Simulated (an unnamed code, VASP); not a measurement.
# Si3H (H-terminated Si(111)): VASP beside the unnamed code, part 2 of 2

Wanted: the spread between two codes on one cell, functional and k mesh.  The structure shown is the end of the VASP relaxation below.

VASP 6.6.1 and the unnamed code.

So far: The starting structure; VASP: relaxation, PBE; the unnamed code: single point, PBE; Comparison.

## (5) the unnamed code: band structure, PBE

Level of this step: the unnamed code beside VASP: Kohn-Sham DFT, plane waves, PBE (unnamed code).

The same path points are solved in both programs, so levels can be compared one by one.

File input.yaml:

```yaml
crystal:
  lattice:
    - [3.8669468306, 0.0, 0.0]
    - [1.9334734153, 3.3488741904, 0.0]
    - [0.0, 0.0, 26.0440349481]
  atoms:
    - { symbol: Si, position: [0.0, 0.0, 0.3644563621] }
    - { symbol: Si, position: [0.33333333, 0.33333333, 0.393814284] }
    - { symbol: Si, position: [0.33333333, 0.33333333, 0.4847459216] }
    - { symbol: Si, position: [0.66666667, 0.66666667, 0.5152540784] }
    - { symbol: Si, position: [0.66666667, 0.66666667, 0.606185716] }
    - { symbol: Si, position: [0.0, 0.0, 0.6355436379] }
    - { symbol: H, position: [0.0, 0.0, 0.3065824226] }
    - { symbol: H, position: [0.0, 0.0, 0.6934175774] }
hamiltonian:
  xc: pbe
  pseudopotentials: { kind: paw }
kpoints:
  mp_grid: { grid: [9, 9, 1] }
  band_path:
    path:
      - [0.0, 0.0, 0.0]
      - [0.0, -0.03846, 0.0]
      - [0.0, -0.07692, 0.0]
      - [0.0, -0.15385, 0.0]
      - [0.0, -0.19231, 0.0]
      - [0.0, -0.26923, 0.0]
      - [0.0, -0.30769, 0.0]
      - [0.0, -0.34615, 0.0]
      - [0.0, -0.42308, 0.0]
      - [0.0, -0.46154, 0.0]
      - [0.0, -0.5, 0.0]
      - [0.02564, -0.48718, 0.0]
      - [0.05128, -0.47436, 0.0]
      - [0.10256, -0.44872, 0.0]
      - [0.12821, -0.4359, 0.0]
      - [0.17949, -0.41026, 0.0]
      - [0.20513, -0.39744, 0.0]
      - [0.25641, -0.37179, 0.0]
      - [0.28205, -0.35897, 0.0]
      - [0.30769, -0.34615, 0.0]
      - [0.33333, -0.33333, 0.0]
      - [0.30769, -0.30769, 0.0]
      - [0.25641, -0.25641, 0.0]
      - [0.23077, -0.23077, 0.0]
      - [0.20513, -0.20513, 0.0]
      - [0.15385, -0.15385, 0.0]
      - [0.12821, -0.12821, 0.0]
      - [0.07692, -0.07692, 0.0]
      - [0.05128, -0.05128, 0.0]
      - [0.0, 0.0, 0.0]
    npoints: 1
scf:
  occupations: { method: gaussian, width: 0.03 }
  n_extra_bands: 10
efield:
  axis: 3
  dipole_correction: true
  ramp_width: 0.04
output:
  forces: true
  eigenvalues: true
  write_density: true
  write_potential: true
  elf: true
  volumetric_format: npy
```

Started as:

```
$ dft run input.yaml --threads 4 --pin off --max-ram 9216MiB --backend cpu --events-out ev --progress --plain --runs-dir out
```

Numbers of over 12 decimals in the logs are rounded to 6 here.

The program printed:

```text
[...]
Crystal: 8 atoms, lattice volume = 337.268 Å³
Basis set: ecut = 420 eV, 6663 PW (Γ), exchange–correlation on 54×54×360 points (8 copies of the dense FFT grid, shifted against one another)
Bands: 23, of which v1, the nominal top of the filled ones, is band 13 counted from 1 (12 counted from 0)
Symmetry: 6 space group operations
[...]
k-point 1: bands = [... 9 lower, -1.8854, -1.7518, -1.5414, -1.0214, 1.5768, 1.6412, 2.0338, 2.3482, ... 6 higher]
  k-point 2: bands = [... 9 lower, -2.5405, -2.0678, -2.0347, -1.4493, 0.9407, 1.3930, 1.8729, 2.6616, ... 6 higher]
  k-point 11: bands = [... 9 lower, -4.3524, -3.7489, -3.0255, -3.0254, 1.6593, 1.7993, 1.7993, 3.7306, ... 6 higher]
[key lines of the parts left out:]
SCF converged after 9 iterations
Free energy (F): -3846.430571 eV
Fermi energy:    -0.262877 eV
Dipole field:    D = -0.000007 V/Å  (p = -0.000012 e·Å, saw-weighted, corrected)
Work function:   Φ+ = 4.2532 eV   Φ− = 4.2531 eV
```

The job ended after 6 s (4 threads of Arm Neoverse V1, shared host; peak memory 0.59 GiB; 23 s of CPU time).

## (6) VASP: band structure, PBE

The same cell, functional, mesh and smearing now go to VASP, with its own data sets and cutoff.

File INCAR:

```
SYSTEM = Si3H
PREC = Normal
ENCUT = 320
EDIFF = 1E-06
NELM = 120
ISMEAR = 0
SIGMA = 0.03
LREAL = .FALSE.
ALGO = Fast
GGA = PE
NBANDS = 21
LORBIT = 11
LWAVE = .FALSE.
LCHARG = .TRUE.
KPAR = 4
IDIPOL = 3
LDIPOL = .TRUE.
DIPOL = 0.5 0.5 0.5
LVHAR = .TRUE.
LVACPOTAV = .TRUE.
NEDOS = 1500
```

File POSCAR:

```
Si3H
1.0
    3.8669468306      0.0000000000      0.0000000000
    1.9334734153      3.3488741904      0.0000000000
    0.0000000000      0.0000000000     26.0440349481
Si H
6 2
Direct
    0.0000000000      0.0000000000      0.3644563621
    0.3333333300      0.3333333300      0.3938142840
    0.3333333300      0.3333333300      0.4847459216
    0.6666666700      0.6666666700      0.5152540784
    0.6666666700      0.6666666700      0.6061857160
    0.0000000000      0.0000000000      0.6355436379
    0.0000000000      0.0000000000      0.3065824226
    0.0000000000      0.0000000000      0.6934175774
```

File KPOINTS:

```
Automatic mesh
0
Gamma
9 9 1
0 0 0
```

File KPOINTS_OPT:

```
Line mode
14
Line-mode
Reciprocal
  0.00000000   0.00000000   0.00000000 GAMMA
  0.00000000  -0.50000000   0.00000000 M

  0.00000000  -0.50000000   0.00000000 M
  0.33333333  -0.33333333   0.00000000 K

  0.33333333  -0.33333333   0.00000000 K
  0.00000000   0.00000000   0.00000000 GAMMA
```

Potentials, in the order of the species: Si and H (PBE family, release 64).

Started as:

```
$ mpirun -np 4 vasp_std
```

The program printed:

```text
[... set-up lines as in an earlier step ...]
 entering main loop
       N       E                     dE             d eps       ncg     rms          rms(c)
DAV:   1     0.865121306813E+02    0.86512E+02   -0.67623E+03   504   0.614E+02
DAV:   2    -0.322802037402E+02   -0.11879E+03   -0.11631E+03   735   0.141E+02
DAV:   3    -0.399978259573E+02   -0.77176E+01   -0.76524E+01   607   0.375E+01
DAV:   4    -0.402135890019E+02   -0.21576E+00   -0.21556E+00   812   0.782E+00
[...]
RMM:  20    -0.391136262655E+02   -0.45063E-05   -0.34840E-07   423   0.240E-03    0.365E-04
RMM:  21    -0.391136303725E+02   -0.41070E-05   -0.14587E-07   369   0.168E-03    0.378E-04
RMM:  22    -0.391136307268E+02   -0.35430E-06   -0.30274E-08   235   0.125E-03
 -----------------------------------------------------------------------------
|                                                                             |
|           W    W    AA    RRRRR   N    N  II  N    N   GGGG   !!!           |
|           W    W   A  A   R    R  NN   N  II  NN   N  G    G  !!!           |
[...]
1 F= -.39113631E+02 E0= -.39113631E+02  d E =-.865389E-11
 Start KPOINTS_OPT (optional k-point list driver)
k-point batch [1-12\42]
       N       E                     dE             ncg
DAV:   1    -0.320778220947E+03   -0.31214E+04      504
DAV:   2    -0.159581674038E+04   -0.12750E+04      725
DAV:   3    -0.169459833006E+04   -0.98782E+02      620
DAV:   4    -0.169765789383E+04   -0.30596E+01      841
DAV:   5    -0.169768601844E+04   -0.28125E-01      777
DAV:   6    -0.169768708239E+04   -0.10639E-02      849
DAV:   7    -0.169768715255E+04   -0.70157E-04      761
DAV:   8    -0.169768715752E+04   -0.49745E-05      753
DAV:   9    -0.169768715801E+04   -0.48421E-06      534
[...]
k-point batch [37-42\42]
       N       E                     dE             ncg
DAV:   1     0.277831441099E+04   -0.48728E+03      252
DAV:   2     0.215458684713E+04   -0.62373E+03      372
DAV:   3     0.210189949797E+04   -0.52687E+02      313
DAV:   4     0.210025250766E+04   -0.16470E+01      432
DAV:   5     0.210022600202E+04   -0.26506E-01      404
DAV:   6     0.210022541578E+04   -0.58623E-03      456
DAV:   7     0.210022538146E+04   -0.34326E-04      390
DAV:   8     0.210022537752E+04   -0.39405E-05      448
DAV:   9     0.210022537738E+04   -0.13242E-06      294
```

Hardware: 4 MPI ranks of Intel Xeon 6975P-C (Granite Rapids), shared host.

OUTCAR, selected parts (step 6):

```text
  Total       -0.1868480     -0.1868480     -0.6690824      0.0000000     -0.0000000      0.0000000
  in kB       -0.8876133     -0.8876133     -3.1784463      0.0000000     -0.0000000      0.0000000
  external PRESSURE =      -1.6512243 kB  Pullay stress =       0.0000000 kB

 POSITION                                       TOTAL-FORCE (eV/Angst)
 -----------------------------------------------------------------------------------
      0.00000      0.00000      9.49191        -0.000000      0.000000      0.000358
      1.93347      1.11629     10.25651        -0.000000      0.000000      0.012610
      1.93347      1.11629     12.62474         0.000000     -0.000000     -0.001771
      3.86695      2.23258     13.41930         0.000000     -0.000000      0.001771
      3.86695      2.23258     15.78752        -0.000000      0.000000     -0.012610
      0.00000      0.00000     16.55212        -0.000000      0.000000     -0.000358
      0.00000      0.00000      7.98464        -0.000000     -0.000000      0.028924
      0.00000      0.00000     18.05939         0.000000      0.000000     -0.028924
 -----------------------------------------------------------------------------------
    total drift:                                0.000000     -0.000000      0.000000

  FREE ENERGIE OF THE ION-ELECTRON SYSTEM (eV)
  ---------------------------------------------------
  free  energy   TOTEN  =       -39.1136307268 eV

  energy  without entropy=      -39.1136307268  energy(sigma->0) =      -39.11363073

[... 2 parts as in an earlier step ...]

[... 1 further part left out ...]
[key lines of the parts left out:]
E-fermi :  -0.8675
```

## (7) Side by side

Compared:

```tsv
quantity	unnamed code	VASP	difference
gap over the path points (eV)	1.148	1.153	-0.004
```

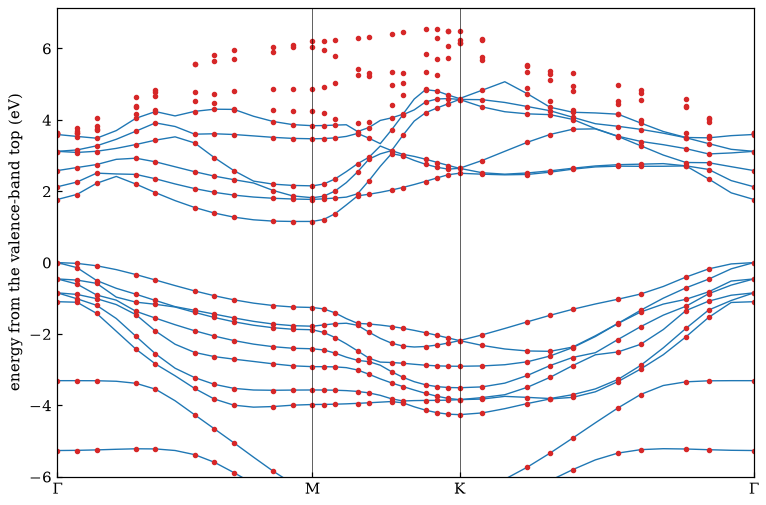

Bands from VASP (lines) and levels from the unnamed code (dots). Dots without a line are higher empty bands that the VASP plot leaves out.

Levels at points of the path, from each program's valence-band top (eV; 4 filled, then empty):

```tsv
k (reciprocal lattice)	unnamed code	VASP
0.000 0.000 0.000	-0.46 -0.46 0.00 0.00 1.76 2.12 2.57	-0.46 -0.46 0.00 0.00 1.77 2.12 2.58
0.000 -0.038 0.000	-0.60 -0.49 -0.14 -0.02 1.91 2.25 2.66	-0.60 -0.49 -0.14 -0.02 1.91 2.26 2.66
0.000 -0.077 0.000	-0.91 -0.58 -0.50 -0.09 2.22 2.50 2.74	-0.91 -0.58 -0.50 -0.09 2.22 2.51 2.75
0.000 -0.154 0.000	-1.37 -1.11 -0.89 -0.34 2.19 2.47 2.92	-1.36 -1.11 -0.89 -0.34 2.20 2.47 2.92
0.000 -0.192 0.000	-1.56 -1.17 -1.06 -0.49 1.95 2.34 2.82	-1.56 -1.17 -1.06 -0.49 1.96 2.35 2.82
0.000 -0.269 0.000	-1.91 -1.40 -1.34 -0.80 1.54 2.07 2.54	-1.91 -1.40 -1.34 -0.80 1.54 2.07 2.55
0.000 -0.308 0.000	-2.06 -1.54 -1.45 -0.93 1.38 1.96 2.42	-2.06 -1.54 -1.44 -0.93 1.39 1.97 2.42
0.000 -0.346 0.000	-2.19 -1.66 -1.55 -1.04 1.27 1.89 2.32	-2.19 -1.66 -1.55 -1.04 1.27 1.89 2.32
0.000 -0.423 0.000	-2.36 -1.83 -1.73 -1.20 1.16 1.80 2.02	-2.36 -1.83 -1.72 -1.20 1.16 1.80 2.02
0.000 -0.462 0.000	-2.40 -1.87 -1.77 -1.25 1.15 1.78 1.86	-2.40 -1.87 -1.77 -1.24 1.15 1.78 1.87
```

At this near-relaxed geometry the largest component of a force difference is 11 meV/Å. Among the levels compared (up to four filled and three empty ones at each point), filled levels agree within 8 meV and empty ones within 8 meV.

## (8) What came out

```yaml
difference_in_gap_on_the_k_mesh_single_point_pbe: -0.0046 eV
difference_in_gap_over_the_path_points_band_structure_pbe: -0.0043 eV
```

**Reading.** The difference in gap on the k mesh is -0.0046 eV (single point, PBE), within the 0.08 eV picked in this series as the mark of a large difference. How closely two codes agree says nothing of how well the functional describes the real material.

[Lines on the potential files, build, host, timing and source positions are cut from VASP's logs without a mark.]

[Logs are printed without paths, hosts, clocks, repeated set-up lines and the standing remarks that a program may print on its own settings, such as how far it seeks lower states.]

[Hosts, paths, dates, database ids (printed as entryN), source tags and the programs' standing remarks are cut or masked in the printed files.]
